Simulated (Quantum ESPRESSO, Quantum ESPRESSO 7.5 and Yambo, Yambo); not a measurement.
**Excitons of WSe2: kernels and approximations**

Aim: the absorption spectrum of WSe2 with electron-hole interaction, and what each part of the kernel does.

Main program and level: Quantum ESPRESSO 7.5 and Yambo 5.3.0; PBE and many-body steps on it, plane waves.

## 1. Starting point

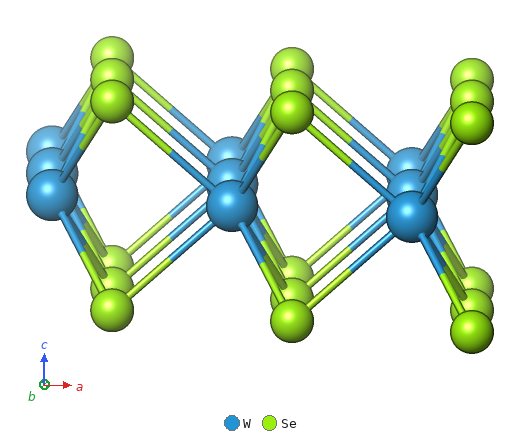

The starting structure, seen nearly edge on (tungsten blue, selenium green). 3×3×1 cells are drawn.

The cell holds 3 atoms: 1 W and 2 Se. Its edges and angles: a = 3.322 Å, b = 3.322 Å, c = 16.000 Å, α = 90.0°, β = 90.0°, γ = 120.0°. Vacuum lies along c.

The structure was relaxed with PBE. The runs that relaxed it are not among those shown. Spin-orbit coupling is left out unless a step names it.

## 2. Empty states on the mesh, 6×6×1 mesh, 102 bands

This step: Quantum ESPRESSO 7.5; DFT, PBE, plane waves, norm-conserving pseudopotentials.

The sums over transitions need many empty states on a uniform mesh; this step solves for them.

pw.in reads:

```
&control
  calculation = 'nscf'
  prefix = 'x'
  outdir = 'o'
  pseudo_dir = 'pseudo'
/
&system
  ibrav = 0
  nat = 3
  ntyp = 2
  ecutwfc = 104.0
  nbnd = 102
  force_symmorphic = .true.
/
&electrons
  conv_thr = 1e-9
  electron_maxstep = 80
  diago_full_acc = .true.
  diago_thr_init = 5e-6
/
ATOMIC_SPECIES
  W 183.84 W.upf
  Se 78.971 Se.upf
CELL_PARAMETERS angstrom
  3.3222559207 -0.0000000002 0.0000000000
  -1.6611279602 2.8771580253 0.0000000000
  0.0000000000 0.0000000000 16.0000000000
ATOMIC_POSITIONS crystal
  W 0.3333333333 0.6666666667 0.5000000000
  Se 0.6666666667 0.3333333333 0.6049054918
  Se 0.6666666667 0.3333333333 0.3950945082
K_POINTS automatic
  6 6 1 0 0 0
```

Launch:

```
$ OMP_NUM_THREADS=1 mpirun -n 8 pw.x -nk 4 -in pw.in > pw.out
```

The log of the run:

```text
Program PWSCF v.7.5 starts

     This program is part of the open-source Quantum ESPRESSO suite
     for quantum simulation of materials; please cite
         "P. Giannozzi et al., J. Phys.:Condens. Matter 21 395502 (2009);
         "P. Giannozzi et al., J. Phys.:Condens. Matter 29 465901 (2017);
         "P. Giannozzi et al., J. Chem. Phys. 152 154105 (2020);
     in publications or presentations arising from this work. More details at

     Atomic positions and unit cell read from directory:
     o/x.save/

     Message from routine setup:
[...]
29.4519  29.5131  29.5270  30.2912  30.5171  30.5735  31.0525  31.2068
    31.6869  31.9543  32.6840  32.7152  32.9301  33.6009  33.7085  33.7964
    33.9029  34.8369  35.2598  35.5557  35.6648  36.4219

          k =-0.0000-0.5774 0.0000 ( 18536 PWs)   bands (ev):

     [... further k-points ...]

     highest occupied, lowest unoccupied level (ev):     2.3671    3.9104

     XML data file, pseudopotentials, collected wavefunctions

=------------------------------------------------------------------------------=
   JOB DONE.
=------------------------------------------------------------------------------=
```

Wall time 22 s (8 MPI ranks of Arm Neoverse V1, shared host); peak memory 1.2 GiB.

Numbers from this step:

```yaml
gap: 1.543 eV
k_of_the_valence_top: 0.3333, 0.3333, 0
k_of_the_conduction_bottom: 0.3333, 0.3333, 0
least_direct_gap: 1.543 eV
k_points_computed: 7
lowest_point_of_the_top_converged_band_above_the_valence_top: 31.69 eV
```

On this mesh the gap is 1.543 eV.

The density comes from a self-consistent run that is not shown.

## 3. Conversion and set-up

This step: Yambo 5.3.0; conversion and set-up on PBE, plane waves, norm-conserving pseudopotentials.

The states are converted to the many-body program's format and the q mesh is built.

Launch:

```
$ (cd o/x.save; p2y > p2y.log; mv SAVE ../..); yambo > setup.log
```

The log of the run:

```text
 Yambo, version 5.3.0

 [02] CORE Variables Setup
 =========================

  [02.01] Unit cells
  ==================

  Cell kind             :  HCP
  Atoms in the cell     :  W  Se
  number of W  atoms    :  1
  number of Se atoms    :  2

  List of atomic masses
  Mass of W     :  183.8400
  Mass of Se    :  78.97100

  List of atomic coordinates    : [cc]
  W1       : -0.12494E-09   3.6247       15.118      order 1
  Se1       :   3.13908   1.81235  18.28969  order 2
  Se2       :   3.13908   1.81235  11.94593  order 3

[...]
BZ  Q-points                                      :   36

 K/Q-points units:
 rlu = crystal or reduced units; cc = cartesian coordinates; iku = interal k-units

 Q [1]          [rlu]:  0.000000  0.000000  0.000000
 Q [2]          [rlu]: -0.22416E-16  0.16667       0.0000
 Q [3]          [rlu]: -0.44832E-16  0.33333       0.0000
 Q [4]          [rlu]:  0.67248E-16 -0.50000       0.0000
 Q [5]          [rlu]:  0.166667  0.166667  0.000000
 Q [6]          [rlu]:  0.166667  0.333333  0.000000
 Q [7]          [rlu]:  0.333333  0.333333  0.000000

  [03.01] X indexes
  =================

   [03.01.01] Sigma indexes
   ========================

 [06] Game Over & Game summary
```

## 4. Screening and self-energy, 6×6×1 mesh, 102 bands, screening to 108.8 eV

G0W0 replaces the xc potential by the self-energy, built once from these orbitals. Only a window of levels is corrected, while the sums run over the empty bands that the input names.

This step: G0W0 on PBE, plane waves, norm-conserving pseudopotentials.

gw1.in reads:

```
HF_and_locXC
gw0
dyson
ppa
em1d
rim_cut
rim_w
RandQpts= 3000000
RandGvec= 100 RL
CUTGeo= "slab z"
RandGvecW= 9 RL
EXXRLvcs= 104 Ry
VXCRLvcs= 416 Ry
Chimod= "HARTREE"
% BndsRnXp
 1 | 102 |
%
NGsBlkXp= 8 Ry
% LongDrXp
 1 | 1 | 0 |
%
% GbndRnge
 1 | 102 |
%
DysSolver= "n"
ExtendOut
PPAPntXp= 27.21138 eV
% QPkrange
 7 | 7 | 30 | 33 |
 1 | 1 | 30 | 33 |
%
```

Launch:

```
$ OMP_NUM_THREADS=2 mpirun -n 4 yambo -F gw1.in -J gw1 -C gw1 > gw1.log
```

The log of the run:

```text
 Yambo, version 5.3.0

 [02] CORE Variables Setup
 =========================

  [... cell, symmetries and grids as in the set-up ...]

  [02.05] Energies & Occupations
  ==============================

  [X] === General ===
  [X] Electronic Temperature                        :  0.000000  0.000000 [eV K]
  [X] Bosonic    Temperature                        :  0.000000  0.000000 [eV K]
  [X] Finite Temperature mode                       : no
  [X] El. density                                   :  0.40539E+24 [cm-3]
[...]
QP @ state[ 1 ] b range                          :   30   33
  QP @ state[ 2 ] K range                          :   7   7
  QP @ state[ 2 ] b range                          :   30   33
  GF energies kind                                 : Perdew, Burke & Ernzerhof(X)+Perdew, Burke & Ernzerhof(C)
  GF WF`s kind                                     : Perdew, Burke & Ernzerhof(X)+Perdew, Burke & Ernzerhof(C)
  Xs energies kind                                 : Perdew, Burke & Ernzerhof(X)+Perdew, Burke & Ernzerhof(C)
  Xs WF`s kind                                     : Perdew, Burke & Ernzerhof(X)+Perdew, Burke & Ernzerhof(C)

 [14] Game Over & Game summary
```

Numbers from this step:

```yaml
g0w0_gap_on_the_points_computed: 2.446 eV
starting_gap_on_the_mesh: 1.543 eV
k_of_the_valence_top: 0.3333, 0.3333, 0
k_of_the_conduction_bottom: 0.3333, 0.3333, 0
least_direct_g0w0_gap_on_the_computed_points: 2.446 eV
```

The gap on the mesh goes from 1.54 eV to 2.45 eV, a correction of +0.90 eV.

The gap opens by 0.903 eV; the next steps shift the empty bands rigidly by 0.903 eV.

## 5. Empty states on the mesh, 6×6×1 mesh, 49 bands

This step: Quantum ESPRESSO 7.5; DFT, PBE, plane waves, norm-conserving pseudopotentials.

Changes to pw.in since step 2:

```diff
@@ -11,3 +11,3 @@
   ecutwfc = 104.0
-  nbnd = 102
+  nbnd = 49
   force_symmorphic = .true.
```

Launch:

```
$ OMP_NUM_THREADS=1 mpirun -n 8 pw.x -nk 4 -in pw.in > pw.out
```

The log of the run:

```text
[banner, memory and clock lines left out]
Program PWSCF v.7.5 starts

     Atomic positions and unit cell read from directory:
     o/x.save/

     Message from routine setup:
     using ibrav=0 with symmetry is DISCOURAGED, use correct ibrav instead

     bravais-lattice index     =            0
     lattice parameter (alat)  =       6.2782  a.u.
     unit-cell volume          =    1032.0801 (a.u.)^3
     number of atoms/cell      =            3
     number of atomic types    =            2
     number of electrons       =        62.00
[...]
-205.5206-205.5206-145.0171-145.0171-145.0171-145.0171-144.9735-144.9735
[...]
16.3736

          k = 0.0000 0.3849 0.0000 ( 18462 PWs)   bands (ev):

  -205.5206-205.5206-145.0172-145.0172-145.0171-145.0171-144.9735-144.9735
[...]
4.6052   5.5394   6.5064   8.1321   8.6044   8.8775   9.6026  10.1677
    11.3497  11.8055  13.1682  13.2582  14.0624  14.2187  15.1214  15.4464
    15.5721

          k =-0.0000-0.5774 0.0000 ( 18536 PWs)   bands (ev):

     [... further k-points ...]

     highest occupied, lowest unoccupied level (ev):     2.3671    3.9104

     XML data file, pseudopotentials, collected wavefunctions
```

It took 8 s on 8 MPI ranks; peak memory 0.85 GiB.

This step gave:

```yaml
gap: 1.543 eV
k_of_the_valence_top: 0.3333, 0.3333, 0
k_of_the_conduction_bottom: 0.3333, 0.3333, 0
least_direct_gap: 1.543 eV
k_points_computed: 7
lowest_point_of_the_top_converged_band_above_the_valence_top: 12.55 eV
```

On this mesh the gap is 1.543 eV.

## 6. Conversion and set-up

This step: Yambo 5.3.0; conversion and set-up on PBE, plane waves, norm-conserving pseudopotentials.

Launch:

```
$ (cd o/x.save; p2y > p2y.log; mv SAVE ../..); yambo > setup.log
```

The log of the run:

```text
 Yambo, version 5.3.0

 [02] CORE Variables Setup
 =========================

  [02.01] Unit cells
  ==================

  Cell kind             :  HCP
  Atoms in the cell     :  W  Se
  number of W  atoms    :  1
  number of Se atoms    :  2

  List of atomic masses
  Mass of W     :  183.8400
  Mass of Se    :  78.97100

  List of atomic coordinates    : [cc]
  W1       : -0.12494E-09   3.6247       15.118      order 1
  Se1       :   3.13908   1.81235  18.28969  order 2
  Se2       :   3.13908   1.81235  11.94593  order 3

[...]
BZ  Q-points                                      :   36

 K/Q-points units:
 rlu = crystal or reduced units; cc = cartesian coordinates; iku = interal k-units

 Q [1]          [rlu]:  0.000000  0.000000  0.000000
 Q [2]          [rlu]: -0.22416E-16  0.16667       0.0000
 Q [3]          [rlu]: -0.44832E-16  0.33333       0.0000
 Q [4]          [rlu]:  0.67248E-16 -0.50000       0.0000
 Q [5]          [rlu]:  0.166667  0.166667  0.000000
 Q [6]          [rlu]:  0.166667  0.333333  0.000000
 Q [7]          [rlu]:  0.333333  0.333333  0.000000

  [03.01] X indexes
  =================

   [03.01.01] Sigma indexes
   ========================

 [06] Game Over & Game summary
```

[end of part 1 of 5]

[Paths, hosts, dates, memory and timing lines, banners, echoed tables and standing remarks are left out of the program output.]

[Logs are printed without paths, hosts, clocks, repeated set-up lines and the standing remarks that a program may print on its own settings, such as how far it seeks lower states.]

[Runs of the session that timed out or met a known fault of the program may be left out.]

[Hosts, paths, dates, database ids (printed as entryN), source tags and the programs' standing remarks are cut or masked in the printed files.]
